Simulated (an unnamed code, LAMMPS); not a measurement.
## A ladder of settings on liquid Si0.6C0.4 at 3700 K (146 atoms)

One fixed geometry of liquid Si0.6C0.4 at 3700 K (146 atoms) is solved on a ladder of settings. A setting counts as converged where the r.m.s. difference of forces stays under 1 % of the r.m.s. force.

Method: Kohn-Sham DFT, PBE, PAW (set soft_2), plane waves, in the unnamed code.

**1. Set-up**

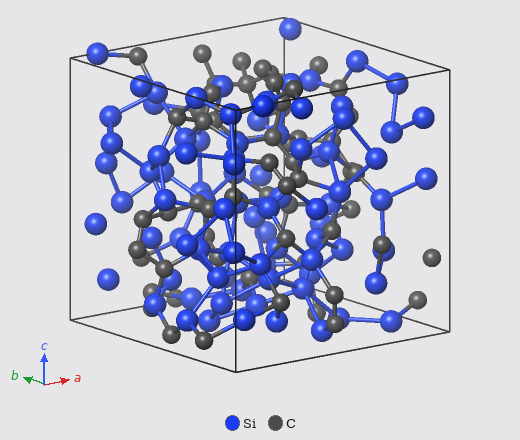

Start, viewed from a free direction; silicon blue, carbon dark grey. Bonds to atoms that aren't drawn are left out. Some periodic images of atoms are drawn too.

The cell holds 146 atoms: 88 Si and 58 C. Cell: a = 12.174 Å, b = 12.174 Å, c = 12.174 Å, α = 90.0°, β = 90.0°, γ = 90.0°. 146 atoms (88 Si, 58 C) placed at random at 2.92 g/cm³, melted at 4500 K for 10 ps at fixed volume with the Erhart-Albe potential (Erhart and Albe, Phys. Rev. B 71, 035211 (2005)). Snapshot at the end of a hold of 5 ps at 3700 K and fixed volume.

Before any run, some limits are plain. The starting topology of bonds comes from the classical model, and needn't be the one that DFT or experiment would give. Only the Γ point is sampled in the main run, in a cell whose shortest periodic width is 12 Å.

**2. Making the structure**

A classical potential makes the cell.

This step: classical MD, Erhart-Albe potential (Erhart and Albe, Phys. Rev. B 71, 035211 (2005)) (LAMMPS 22 Jul 2025 - Update 4).

Input file in.lmp:

```
# melt-quench of Si88C58
units metal
atom_style atomic
boundary p p p
region box block 0 12.1737 0 12.1737 0 12.1737
create_box 2 box
mass 1 28.0850   # Si
mass 2 12.0110   # C
create_atoms 1 random 88 270444 NULL overlap 1.66 maxtry 2000
create_atoms 2 random 58 270451 NULL overlap 1.66 maxtry 2000
pair_style tersoff
pair_coeff * * SiC_Erhart-Albe.tersoff Si C
neigh_modify delay 0 every 1 check yes
thermo_style custom step time temp pe press density
thermo_modify norm yes
timestep 0.0005
thermo 100
min_style cg
minimize 1e-4 1e-4 200 2000
reset_timestep 0
velocity all create 4500 270445 mom yes dist gaussian
fix lim all nve/limit 0.05
fix lan all langevin 4500 4500 0.05 270446 zero yes
thermo 500
run 1000 post no
unfix lim
unfix lan
thermo 3333
fix md all nvt temp 4500 4500 0.05
run 20000 post no
unfix md
thermo 2000
fix md all nvt temp 4500 3700 0.05
run 6000 post no
unfix md
compute msd all msd com yes
thermo 2500
fix md all nvt temp 3700 3700 0.05
run 10000 post no
print "== T3700: mean square displacement over the hold $(c_msd[4]:%.2f) A^2"
unfix md
uncompute msd
write_dump all custom T3700.dump id type xs ys zs modify sort id
```

Run with:

```
lmp -in in.lmp -log none -nocite
```

Numbers of over 12 decimals in the logs are rounded to 6 here.

What it wrote:

```text
LAMMPS (22 Jul 2025 - Update 4)
Created orthogonal box = (0 0 0) to (12.1737 12.1737 12.1737)
Created 88 atoms
Created 58 atoms
   Step          Time           Temp          PotEng         Press         Density
         0   0              0             -1.2920845      966883.81      2.9159671
        37   0.0185         0             -4.5089484      184647.44      2.9159671
Minimization stats:
  Stopping criterion = energy tolerance
  Energy initial, next-to-last, final =
     -1.29208447741075  -4.50860808719135  -4.50894844815493
  Force two-norm initial, final = 246.65928 32.614092
  Iterations, force evaluations = 37 58
   Step          Time           Temp          PotEng         Press         Density
         0   0              4500          -4.5089484      234581.45      2.9159671
       500   0.25           4454.899      -4.4377296      343786.49      2.9159671
      1000   0.5            3772.3822     -4.4900055      264214.22      2.9159671
   Step          Time           Temp          PotEng         Press         Density
      1000   0.5            3772.3822     -4.4900055      264214.22      2.9159671
      3333   1.6665         4788.4827     -4.5928701      334499.72      2.9159671
      6666   3.333          4690.18       -4.5349644      269847.66      2.9159671
      9999   4.9995         4470.5665     -4.6047607      276528.64      2.9159671
     13332   6.666          3839.3093     -4.6780083      244596.74      2.9159671
     16665   8.3325         4082.4686     -4.658103       269197.86      2.9159671
     19998   9.999          4019.4014     -4.6218099      289568.06      2.9159671
[... 1 line left out ...]
   Step          Time           Temp          PotEng         Press         Density
[... 5 lines left out ...]
   Step          Time           Temp          PotEng         Press         Density
[... 2 lines left out ...]
     30000   15             3426.2844     -4.7828917      248923.94      2.9159671
     32500   16.25          3537.7608     -4.7149514      263475.98      2.9159671
     35000   17.5           4065.3188     -4.7636436      325633.44      2.9159671
     37000   18.5           3759.9201     -4.8092597      206852.93      2.9159671
== T3700: mean square displacement over the hold 4.88 A^2
```

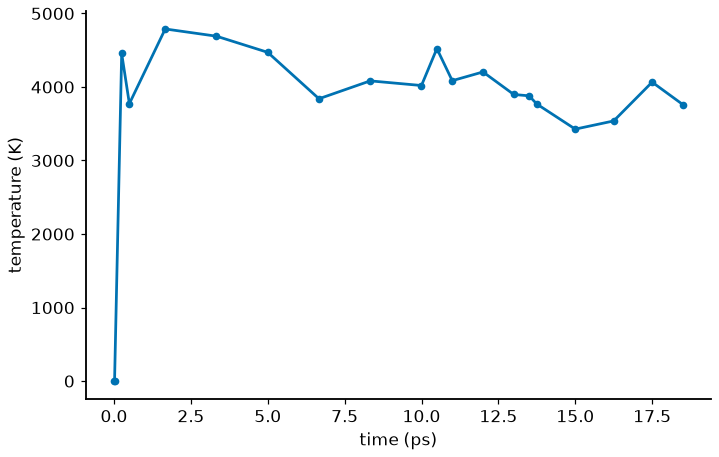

Temperature, plotted against time.

**3. Plane-wave single point**

This run is the reference for what follows, at a cutoff of 420 eV.

Input file input.yaml:

```yaml
crystal:
  lattice:
    - [12.1737, 0.0, 0.0]
    - [0.0, 12.1737, 0.0]
    - [0.0, 0.0, 12.1737]
  atoms:
    - { symbol: Si, position: [0.71478, 0.99215, 0.05567] }
    - { symbol: Si, position: [0.76851, 0.81539, 0.12836] }
    - { symbol: Si, position: [0.33109, 0.73298, 0.69391] }
    - { symbol: Si, position: [0.60454, 0.12765, 0.84981] }
    - { symbol: Si, position: [0.56172, 0.20419, 0.03176] }
    - { symbol: Si, position: [0.33121, 0.18104, 0.1074] }
    - { symbol: Si, position: [0.68008, 0.54546, 0.88603] }
    - { symbol: Si, position: [0.47602, 0.21981, 0.73436] }
    - { symbol: Si, position: [0.42505, 0.73744, 0.44031] }
    - { symbol: Si, position: [0.95714, 0.90676, 0.98083] }
    - { symbol: Si, position: [0.65204, 0.35297, 0.33739] }
    - { symbol: Si, position: [0.88844, 0.96641, 0.20501] }
    - { symbol: Si, position: [0.36388, 0.5088, 0.29912] }
    - { symbol: Si, position: [0.23638, 0.15688, 0.34412] }
    - { symbol: Si, position: [0.32894, 0.58598, 0.02927] }
    - { symbol: Si, position: [0.64904, 0.58298, 0.68941] }
    - { symbol: Si, position: [0.06393, 0.38174, 0.75003] }
    - { symbol: Si, position: [0.41442, 0.33304, 0.22573] }
    - { symbol: Si, position: [0.26885, 0.74014, 0.16497] }
    - { symbol: Si, position: [0.15056, 0.30041, 0.27887] }
    - { symbol: Si, position: [0.57308, 0.95236, 0.40759] }
    - { symbol: Si, position: [0.03158, 0.88675, 0.3844] }
    - { symbol: Si, position: [0.47015, 0.48132, 0.08836] }
    - { symbol: Si, position: [0.14227, 0.94129, 0.76658] }
    - { symbol: Si, position: [0.19486, 0.47386, 0.34579] }
    - { symbol: Si, position: [0.89228, 0.01884, 0.82992] }
    - { symbol: Si, position: [0.71457, 0.07349, 0.69089] }
    - { symbol: Si, position: [0.56827, 0.956, 0.60613] }
    - { symbol: Si, position: [0.02478, 0.32634, 0.41635] }
    - { symbol: Si, position: [0.45419, 0.92061, 0.25633] }
    - { symbol: Si, position: [0.48712, 0.16894, 0.32124] }
    - { symbol: Si, position: [0.59285, 0.3601, 0.15708] }
    [... 108 atom lines left out ...]
    - { symbol: C, position: [0.53127, 0.46225, 0.72372] }
    - { symbol: C, position: [0.4929, 0.40272, 0.94951] }
    - { symbol: C, position: [0.08729, 0.54423, 0.274] }
    - { symbol: C, position: [0.77311, 0.51065, 0.0061] }
    - { symbol: C, position: [0.1493, 0.69907, 0.08369] }
    - { symbol: C, position: [0.43105, 0.66359, 0.24059] }
kpoints:
  mp_grid: { grid: [1, 1, 1] }
hamiltonian:
  xc: pbe
scf:
  occupations: { method: fermi_dirac, width: 0.025 }
output:
  forces: true
  stress: true
  populations: true
  dos:
    method: { smearing: { sigma: 0.1 } }
    de: 0.1
    projected: { site_lists: { C: [C], Si: [Si] } }
  eigenvalues: true
  write_density: true
  write_potential: true
  volumetric_format: npy
  elf: true
```

Run with:

```
dft run input.yaml --threads 4 --pin off --max-ram 8192MiB --backend cpu --events-out ev --progress --plain --runs-dir out
```

What it wrote:

```text
Engine: dft, aarch64-unknown-linux-gnu
Pseudopotentials: kind: paw
Pseudopotential: Si, paw, valence charge 4, recommended cutoff 420 eV (normal), Si.paw
Pseudopotential: C, paw, valence charge 4, recommended cutoff 420 eV (normal), C.paw
[... 5 lines on functional and potentials left out ...]
Crystal: 146 atoms, lattice volume = 1804.130 Å³
Basis set: ecut = 420 eV, 35273 PW (Γ), exchange–correlation on 180×180×180 points (8 copies of the dense FFT grid, shifted against one another)
Bands: 438, of which v1, the nominal top of the filled ones, is band 292 counted from 1 (291 counted from 0)
Symmetry: 1 space group operations
Space group: P1 (ITA 1), of the structure as read, at distance tolerance 1.2e-4 Å
k-points: 1
[... 5 lines on functional and potentials left out ...]
Initial density: superposition of atomic densities (neutral atoms: chi_scale 0, normalization atom), corrected by the library's trained network
Initial wavefunctions: pseudopotential atomic-orbital guess
Functional: x = pbe(κ = 0.804, μ = 0.219515), c = pbe(β = 0.066725)
SCF iter   1: F=—  HF=-70374.499927 eV  |F-HF|=—  |Δ(HF+E_count)|=         —  Δρ=8.48e-3  dr2=4.17e0  ethr=1.77e-3  ⟨swp⟩=6.0  Hψ=2052  notcnv=0  defer=44
preconditioner: auto → Kerker (q_TF=auto, 2.261 Å⁻¹)  [metal: Δε(μ)=0.037 eV  Ē_g=9.544 eV  σ=0.025 eV  W_gap=0.36  n_scr=364 (ndim 8)  ℏωp=21.1 eV  f_vac=0.000  D(μ)=44.07/eV (n_scr^D=256)]
SCF iter   2: F=—  HF=-70374.194239 eV  |F-HF|=—  |Δ(HF+E_count)|=   3.06e-1  Δρ=4.69e-3  dr2=1.59e0  ethr=7.15e-4  ⟨swp⟩=1.0  Hψ=504  notcnv=0  defer=73
SCF iter   3: F=—  HF=-70374.027105 eV  |F-HF|=—  |Δ(HF+E_count)|=   1.67e-1  Δρ=8.69e-4  dr2=3.59e-2  ethr=2.73e-4  ⟨swp⟩=3.0  Hψ=513  notcnv=0  defer=105
SCF iter   4: F=—  HF=-70374.023561 eV  |F-HF|=—  |Δ(HF+E_count)|=   3.54e-3  Δρ=2.71e-4  dr2=7.55e-3  ethr=6.15e-6  ⟨swp⟩=2.0  Hψ=536  notcnv=0  defer=118
SCF iter   5: F=—  HF=-70374.023121 eV  |F-HF|=—  |Δ(HF+E_count)|=   4.40e-4  Δρ=9.10e-5  dr2=6.02e-4  ethr=1.29e-6  ⟨swp⟩=2.0  Hψ=330  notcnv=0  defer=118
SCF iter   6: F=—  HF=-70374.023094 eV  |F-HF|=—  |Δ(HF+E_count)|=   2.76e-5  Δρ=2.90e-5  dr2=2.64e-5  ethr=1.03e-7  ⟨swp⟩=2.0  Hψ=539  notcnv=0  defer=118
SCF iter   7: F=—  HF=-70374.024780 eV  |F-HF|=—  |Δ(HF+E_count)|=   1.69e-3  Δρ=9.07e-6  dr2=3.96e-6  ethr=4.53e-9  ⟨swp⟩=2.0  Hψ=728  notcnv=0  defer=118
SCF iter   8: F=—  HF=-70374.024780 eV  |F-HF|=—  |Δ(HF+E_count)|=   1.32e-7  Δρ=2.50e-6  dr2=2.88e-7  ethr=6.79e-10  ⟨swp⟩=2.0  Hψ=614  notcnv=0  defer=118
SCF iter   9: F=-70374.024780 eV  HF=-70374.024780 eV  |F-HF|=7.48e-9  |Δ(HF+E_count)|=   1.76e-8  Δρ=6.83e-7  dr2=2.10e-8  ethr=1.71e-11  ⟨swp⟩=18.0  Hψ=3612  notcnv=0
SCF 1 converged in 9 iterations: F = -70374.024780 eV  dr2 = 2.10e-8
  greatest PAW one-centre occupation: 0.699 electrons in one spin orbital (limit 2), on the Si atom at site 83 (counted from 0), in its partial waves of l = 0
SCF converged after 9 iterations
Free energy (F): -70374.024780 eV
Harris-Foulkes:  -70374.024780 eV  (|F-HF|=7.48e-9)
Internal energy: -70373.914222 eV  (E = F + TS)
E sigma→0 (E₀):  -70373.969501 eV
Entropy (-TS):   -0.110558 eV (-0.757 meV/atom)
Fermi energy:    9.428852 eV
--- Per-component energies (eV) ---
  E_band       = 1604.421032
  E_kinetic    = 8820.355707
  E_local      = -9805.574011  (includes V_loc(G=0)·N_el)
  E_nonlocal   = 3832.620992
  E_hartree    = 3474.692855
  E_xc         = -7694.669662
  E_vxc        = -7636.567370  (∫ρ·V_xc dr)
  E_paw        = -50836.398518  (= ΣΔE_a)
  E_vpaw       = -555.799393  (= ΣTr[D̂ρ^β])
  E_aug_tail   = 0.000961  (compensation charges beyond the density's cutoff)
  E_ewald      = -18164.942544
  E_smearing   = -0.110558  (= −TS)
  E_closure    = 0.000000  (closes the sum)
  Σ components = -70374.024780   (vs F -70374.024780, Δ=0.00e0)
--- Forces (eV/Å), atoms counted from 1 ---
  atom   1  Si    -0.11930913    -1.26333841    -4.32930007
  atom   2  Si    -0.30687413    -0.50355208    -0.04067236
  atom   3  Si     1.03907167    -0.30056091     1.01616691
  atom   4  Si     0.55904368    -0.20958294    -0.58810218
  atom   5  Si     0.22755149    -0.68856792     0.35453906
  atom   6  Si    -1.03583508     1.87614875     1.14652111
  atom   7  Si     0.27833489    -2.24359949    -0.19206572
  atom   8  Si    -1.92442144    -0.34269878     1.40028941
  atom   9  Si    -2.18029092     0.75884352    -0.32570423
  atom  10  Si     0.14538713    -1.27069938    -0.67267284
  atom  11  Si    -1.39861584    -0.61949116     1.58065500
  atom  12  Si     1.29849530     0.73417981     0.91542749
  atom  13  Si     2.17292110     1.90807121    -1.37083951
  atom  14  Si     2.52065032    -1.65278635     0.11224947
[...]
atom 145  C     -1.27706534     0.00818298    -1.88981476
  atom 146  C      0.69944908    -0.49937892    -0.60905103
  max |Σ_I F_I| component: 5.47e-5 eV/Å
--- Stress (GPa, compression-positive) ---
        4.282413       1.791742       0.846988
        1.791742       4.773753       1.076470
        0.846988       1.076469       3.710421
  P = ⅓ Tr σ = 4.2555 GPa (42.555 kbar)
--- Band table (eV) ---
  k-point 0: bands = ["-8.6128", "-7.9122", "-7.7509", "-7.6501", [... 422 levels ...], "14.4898", "14.5189", "14.5483", "14.5738", "14.6273", "14.6600", "14.6880", "14.7381", "14.7521", "14.7857", "14.8387", "14.8582"]
--- Löwdin populations: 146 sites ---
  site symbol       q [e]
     0     Si      3.5955
     1     Si      3.6846
     2     Si      3.5595
[...]
145      C      4.2279
  spilling = 0.013976 (of n_electrons = 584.000000)
```

Run time: 45 s. Hardware: 4 threads of Arm Neoverse V1, shared host; peak memory 2.4 GiB; 2.9 min of CPU time.

Reading the cycles: dr2 is the Hartree energy of the density residual (eV), the measure of convergence; HF is the Harris–Foulkes estimate of the energy, which meets the free energy F at convergence.

Numbers from this run:

| Quantity | Value |
| --- | --- |
| free energy | -70374.0248 eV |
| free energy per atom | -482.0139 eV/atom |
| SCF cycles | 9 |
| pressure | 4.256 GPa |
| r.m.s. force component | 1.594 eV/Å |
| longest force | 6.895 eV/Å |
| Fermi energy | 9.429 eV |
| levels partly filled by over 2 per cent | 5 |
| spilling of the projection | 0.01398 |

The r.m.s. force component of 1.6 eV/Å and the pressure of 4.3 GPa set the scale for the differences below.

**4. Support functions low**

The cell is solved in localised support functions.

This step: Kohn-Sham DFT, PBE, PAW (set soft_2), localised support functions (low) (unnamed code).

input.yaml, the sections that differ from step 3:

```yaml
scf:
  occupations: { method: fermi_dirac, width: 0.025 }
  eigensolver: { kind: { support_functions: { accuracy: low } } }
  max_iter: 150
output:
  forces: true
  stress: true
  populations: true
  dos:
    method: { smearing: { sigma: 0.15 } }
    de: 0.1
    projected: { site_lists: { C: [C], Si: [Si] } }
  eigenvalues: true
# crystal, kpoints, hamiltonian: as in step 3
```

What it wrote:

```text
Warning: scf.eigensolver.kind.support_functions: disabling space-group detection — the functions' gradient is summed over unrotated k-points, so no spatial operation reduces the k-mesh or symmetrises the density; time reversal is kept, so that k and −k are solved as one point where they differ and the mesh holds both, and exact exchange and, on two spinor components, a DFT+U term hold to it where the run has them: [...]
settings of this run that can trade accuracy for cost: scf.eigensolver.kind.support_functions; scf.eigensolver.kind.support_functions.accuracy: low [...]
[...]
Crystal: 146 atoms, lattice volume = 1804.130 Å³
Basis set: ecut = 420 eV, 35273 PW (Γ), exchange–correlation on 180×180×180 points (8 copies of the dense FFT grid, shifted against one another)
Bands: 351, of which v1, the nominal top of the filled ones, is band 292 counted from 1 (291 counted from 0)
Symmetry: 1 space group operations
k-points: 1
[...]
SCF iter   1: F=—  HF=-70364.805650 eV  |F-HF|=—  |Δ(HF+E_count)|=         —  Δρ=8.53e-2  dr2=4.31e2  ethr=1.00e-1
[...]
SCF iter  10: F=—  HF=-70374.171593 eV  |F-HF|=—  |Δ(HF+E_count)|=   1.08e-2  Δρ=4.38e-5  dr2=6.39e-5  ethr=5.18e-8  κ⁻¹=8.5e-6(r=7)
SCF iter  11: F=-70374.175293 eV  HF=-70374.175301 eV  |F-HF|=8.82e-6  |Δ(HF+E_count)|=   3.71e-3  Δρ=2.28e-5  dr2=1.95e-5  ethr=1.09e-8
SCF 1 converged in 11 iterations: F = -70374.236788 eV  dr2 = 1.95e-5
[...]
output.dos: on the support functions the solved levels are converged up to 1.428 eV from the Fermi level, so that the curves end at 0.609 eV, below the run's highest bands: a larger scf.n_extra_bands or scf.max_iter (beside forces or a stress its default or more) can extend them
SCF converged after 11 iterations
Stability not checked: this state was not tested for a lower state beside it, because the mixer in use, unlike msr1, does not test its closes by its own steps (another_mixer; see scf.mixing.algorithm and scf.lower_state_search)
Free energy (F): -70374.236788 eV
[...]
Internal energy: -70374.126744 eV  (E = F + TS)
E sigma→0 (E₀):  -70374.181766 eV
Entropy (-TS):   -0.110045 eV (-0.754 meV/atom)
Fermi energy:    9.429214 eV
[...]
Σ components = -70374.236788   (vs F -70374.236788, Δ=0.00e0)
--- Forces (eV/Å), atoms counted from 1 ---
  atom   1  Si    -0.11948826    -1.26334007    -4.32940492
  atom   2  Si    -0.30696673    -0.50376210    -0.04044528
  atom   3  Si     1.03936161    -0.30112706     1.01654426
  atom   4  Si     0.55870830    -0.20978698    -0.58829974
[...]
atom 146  C      0.70059017    -0.50119974    -0.60880417
  max |Σ_I F_I| component: 5.88e-3 eV/Å
--- Stress (GPa, compression-positive) ---
        4.279061       1.792758       0.847193
        1.792764       4.768957       1.076193
        0.847190       1.076194       3.705288
  P = ⅓ Tr σ = 4.2511 GPa (42.511 kbar)
--- Band table (eV) ---
[...]
--- Löwdin populations: 146 sites ---
  site symbol       q [e]
     0     Si      3.5955
     1     Si      3.6847
     2     Si      3.5595
[...]
145      C      4.2280
  spilling = 0.013981 (of n_electrons = 584.000000)
[...]
```

Wall time 2.5 min (4 threads); peak memory 2.9 GiB.

The program notes that the band table was not solved further than the SCF left it and it switched symmetry off.

Keys that differ from the reference: support_functions.accuracy = "low" and scf.max_iter = 150.

Forces differ from the reference by 0.95 meV/Å r.m.s., 0.059 % of their size, well within a tolerance of 1 %; the energy by -1.5 meV/atom. It took 2.5 min and 11 cycles; the reference's time can't be set against it, since the two runs asked for unlike analyses.

(Part 1 of 3 ends here.)

[Logs are printed without paths, hosts, clocks, repeated set-up lines and the standing remarks that a program may print on its own settings, such as how far it seeks lower states.]

[Hosts, paths, dates, database ids (printed as entryN), source tags and the programs' standing remarks are cut or masked in the printed files.]
